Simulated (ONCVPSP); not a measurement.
# Hydrogen: generating and testing an ONCV potential

Aim: build the potential from the settings below, then test how well it stands in for the atom: other configurations, scattering, ghost states and the plane-wave cutoff that it needs.

The numbers are computed with ONCVPSP 4.0.1.1 (patched build) (LDA (Perdew-Wang 92), scalar-relativistic, spin-unpolarised reference atom).

**1. Starting point**

The settings as typed:

```
element                 : hydrogen (H, Z = 1)
type                    : optimised norm-conserving Vanderbilt (ONCV)
frozen core             : none
valence charge          : 1
reference configuration : 1s1
partial waves           : 1s: rc 1.20 bohr, ncon 4, nbas 9, qcut 5 1/bohr, 2 projectors, debl 1.5 Ha; p scattering state at 0.1 Ha: rc 1.30 bohr, ncon 3, nbas 8, qcut 5.1 1/bohr, 3 projectors, debl 3.3 Ha
local potential         : polynomial inside 1.05 bohr (lpopt 5, dvloc0 4 Ha)
core correction         : not asked for
```

**2. Generating the potential**

File H.dat:

```
# ATOM AND REFERENCE CONFIGURATION
# atsym  z   nc   nv     iexc    psfile
  H 1.00    0    1  -001012      upf
#
#   n    l    f
    1    0    1.00
#
# PSEUDOPOTENTIAL AND OPTIMIZATION
# lmax
    1
#
#   l,   rc,      ep,       ncon, nbas, qcut
    0    1.20    0.00    4    9    5.00
    1    1.30    0.10    3    8    5.10
#
# LOCAL POTENTIAL
# lloc, lpopt,  rc(5),   dvloc0
    4    5    1.05    4.00
#
# VANDERBILT-KLEINMAN-BYLANDER PROJECTORs
# l, nproj, debl
    0    2    1.50
    1    3    3.30
#
# MODEL CORE CHARGE
# icmod, fcfact, rcfact
    0    0.00    0.00
#
# LOG DERIVATIVE ANALYSIS
# epsh1, epsh2, depsh
   -2.00    5.00    0.02
#
# OUTPUT GRID
# rlmax, drl
    6.00    0.01
#
# TEST CONFIGURATIONS
# ncnf
    1
# nvcnf
#   n    l    f
    1
    1    0    0.50
#
```

Command:

```
oncvpsp.x < H.dat > H.out
```

Output in H.out (without the consistency checks and plot data):

```text
ONCVPSP  (Optimized Norm-Conservinng Vanderbilt PSeudopotential)
scalar-relativistic version 4.0.1.1, modified

#   n    l    f        energy (Ha)
    1    0    1.00    -2.3345876E-01

Reference configufation results
  iterations    20
  all-electron total energy (Ha)   -4.45672080D-01

Begin loop to  construct optimized pseudo wave functions
and semi-local pseudopoentials for all angular momenta

   Wellstate for l =  0  n =  2
     eigenvalue =   1.2665
     asymptotic potential =   1.7665
     half-point radius =  2.4126

Calculating optimized projector #   1

 for l=   0

    Fraction of norm inside rc  0.380246
    Optimizing pswf for qcut=   5.00 a_B^-1,  ecut=  12.48 Ha
    Residual kinetic energy error=  8.03D-04 Ha

    Energy error per electron        Cutoff
         Ha          eV             Ha
         0.01000     0.27211        6.39
         0.00100     0.02721       11.90
         0.00010     0.00272       81.14
         0.00001     0.00027      159.34

Calculating optimized projector #   2

 for l=   0

    Fraction of norm inside rc  0.220836
    Optimizing pswf for qcut=   5.00 a_B^-1,  ecut=  12.48 Ha
    Residual kinetic energy error=  2.71D-03 Ha

    Energy error per electron        Cutoff
         Ha          eV             Ha
         0.01000     0.27211        8.70
         0.00100     0.02721       15.08
         0.00010     0.00272       34.58
         0.00001     0.00027      100.28

   Wellstate for l =  1  n =  2
     eigenvalue =   0.1000
     asymptotic potential =   0.6000
     half-point radius =  9.2335

   Wellstate for l =  1  n =  4
     eigenvalue =   3.4000
     asymptotic potential =   3.9000
     half-point radius =  3.1539

   Wellstate for l =  1  n =  5
     eigenvalue =   6.7000
     asymptotic potential =   7.2000
     half-point radius =  2.8473

Calculating optimized projector #   1

 for l=   1

    Fraction of norm inside rc  0.012781
    Optimizing pswf for qcut=   5.10 a_B^-1,  ecut=  13.03 Ha
    Residual kinetic energy error=  1.88D-06 Ha

    Energy error per electron        Cutoff
         Ha          eV             Ha
         0.01000     0.27211        0.67
         0.00100     0.02721        1.90
         0.00010     0.00272        5.01
         0.00001     0.00027        9.45

Calculating optimized projector #   2

 for l=   1

    Fraction of norm inside rc  0.133667
    Optimizing pswf for qcut=   5.10 a_B^-1,  ecut=  13.03 Ha
    Residual kinetic energy error=  6.15D-04 Ha

    Energy error per electron        Cutoff
         Ha          eV             Ha
         0.01000     0.27211        6.99
         0.00100     0.02721       10.36
         0.00010     0.00272       17.93
         0.00001     0.00027       55.01

Calculating optimized projector #   3

 for l=   1

    Fraction of norm inside rc  0.082537
    Optimizing pswf for qcut=   5.10 a_B^-1,  ecut=  13.03 Ha
    Residual kinetic energy error=  1.61D-03 Ha

    Energy error per electron        Cutoff
         Ha          eV             Ha
         0.01000     0.27211       11.54
         0.00100     0.02721       13.96
         0.00010     0.00272       33.32
         0.00001     0.00027      141.02

Construct Vanderbilt / Kleinmman-Bylander projectors

B matrix Hermiticity error, ll=   0
   1   2    3.3748E-05

  Orthonormal projector coefficients -4.6988E+00 -1.9181E+00

B matrix Hermiticity error, ll=   1
   1   2   -1.5175E-05
   1   3    2.1468E-05
   2   3    8.3290E-05

  Orthonormal projector coefficients -4.9684E+00 -2.5367E+00 -6.0725E-01

Pseudoatom total energy   -0.444979

Diagnostic tests using Vanderbilt-Kleinman-Bylander pseudopotentials
  1 or more projectors used as specified by nproj input data

   l    rcore       rmatch      e in        delta e   norm test  slope test

   0   1.2071562   1.2438081  -0.2334588  -0.0000016   1.0000099   1.0000238
   0   1.2071562   1.2438081   1.2665412  -0.0000001   1.0000534   1.0000534

   1   1.3047798   1.3443958   0.1000000  -0.0000579   1.0000309   1.0000309
   1   1.3047798   1.3443958   3.4000000   0.0000110   1.0000924   1.0000924
   1   1.3047798   1.3443958   6.7000000  -0.0000352   1.0002201   1.0002201

 Testing for bound ghosts
   n   l    E NL Schr. Eq   E Basis Diag.   E Cutoff

   1   0       -0.233460       -0.190674    238.22

 Testing for highly-localized positive-energy ghosts
       l    <radius>/rc     E Basis Diag.   E Cutoff

Test configuration 0

   n   l     f        eae           eps        diff
   1   0  1.0000   -0.23345876   -0.23346036   -1.60D-06

    Total energies and differences
      AE_ref= -4.45672080D-01  AE_tst= -4.45672080D-01  dif=  0.00D+00
      PS_ref= -4.44979422D-01  PS_tst= -4.44979422D-01  dif= -5.55D-17
      PSP excitation error=  5.55D-17

Test configuration 1

   n   l     f        eae           eps        diff
   1   0  0.5000   -0.45310618   -0.45248948    6.17D-04

    Total energies and differences
      AE_ref= -4.45672080D-01  AE_tst= -2.75090234D-01  dif=  1.71D-01
      PS_ref= -4.44979422D-01  PS_tst= -2.74517486D-01  dif=  1.70D-01
      PSP excitation error=  1.20D-04
```

It took 2.4 s on 1 thread of Neoverse-V1, shared host.

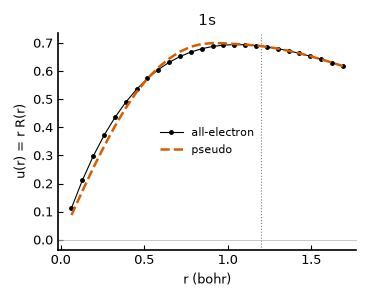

All-electron and pseudo partial waves (1s), with the matching radii dotted. The curves join 26 sampled radii.

**3. Transferability, from the output's test configurations**

The tests as a table, with energies relative to 1s1.

| valence configuration | charge | ΔE all-electron (eV) | error AE − PS (meV) |
| --- | --- | --- | --- |
| 1s0.5 | +0.5 | 4.642 | +3.3 |

**4. Scattering by logarithmic derivatives**

Taken from the files of the generation run. The phase is arctan(r·R′/R) of the radial function R, unwrapped, with energies in Ha. A pole is an energy at which the radial function vanishes at the test radius. The pseudo phase is shifted by a multiple of π to meet the all-electron one at the reference energy. Levels narrower than the energy grid can be missing from the poles. The last column is the largest difference on the grid between −0.5 and +0.5 Ha.

| channel | radius (bohr) | reference (Ha) | poles AE | poles PS | window around the reference with phases within 0.05 rad (Ha) | largest difference near zero (rad) |
| --- | --- | --- | --- | --- | --- | --- |
| s | 1.22 | -0.23 | 1.49 | 1.49 | the whole range | 0.000 |
| p | 1.32 | 0.10 | 4.67 | 4.67 | the whole range | 0.000 |

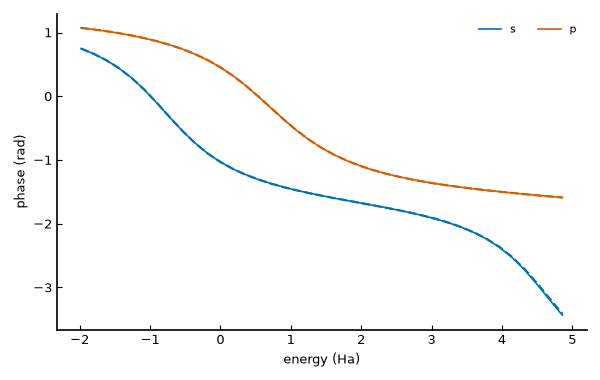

Phases by channel: all-electron solid, pseudo dashed.

**5. Convergence and ghost test**

Read off the output, the cutoffs (Ha) at which the residual kinetic energy of the hardest occupied pseudo-wave falls to 1 and 0.1 mHa per electron: 12 Ha and 81 Ha.

The program's own ghost test: no bound ghost flagged; no localised positive-energy state flagged.

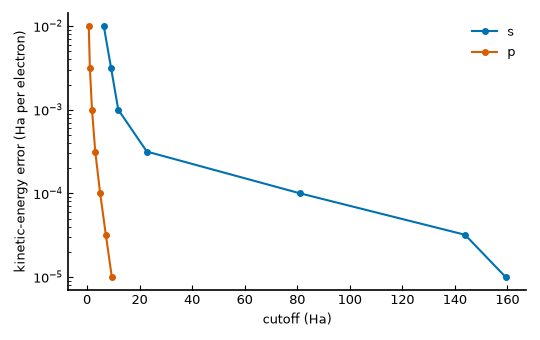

Convergence profile of the first projector's wave in each channel.

**6. Outcome**

| quantity | value |
| --- | --- |
| cutoffs for 1 and 0.1 mHa per electron, occupied waves | 12 Ha and 81 Ha |
| bound ghosts | none found |
| GHOST(+) flags | none at low energy |
| largest test error (AE − PS) | +3.3 meV, for 1s0.5 |
| largest phase difference near zero energy, channels read | 0.000 rad |

In words: By total energies transferability is very good: the largest error is 3.3 meV on 4.6 eV, for 1s0.5. By its cutoff, 12 Ha for the looser tolerance, it is soft on the atom at that tolerance. The tighter tolerance needs 81 Ha, and converged work needs a cutoff nearer that. It is free of bound ghosts as far as tested. Near zero energy the phases of the channels with partial waves agree within 0.001 rad.
